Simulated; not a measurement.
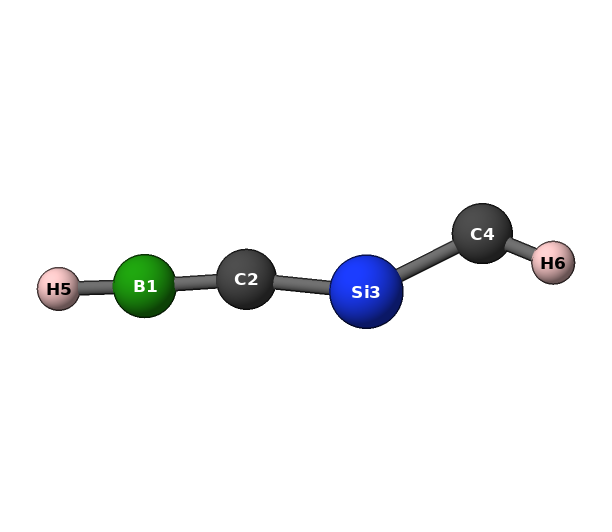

The questions are on Mulliken charges. Charge +1, singlet. The computed structure is the end point of a PBE-D4/def2-SVP optimisation. No frequency run is at hand to confirm it as a minimum. Level of theory: RKS PBE-D4/def2-SVP.

List the Mulliken charges.

```csv
atom,value (e)
B1,0.09
C2,−0.01
Si3,0.58
C4,−0.02
H5,0.17
H6,0.19
```

Mulliken values depend strongly on the basis set and can even reverse the polarity of a bond.

Run time: the run behind this (6 atoms in its input) took 11 s on 2 threads of Arm Neoverse V1. The host was shared, and the program was a development build.
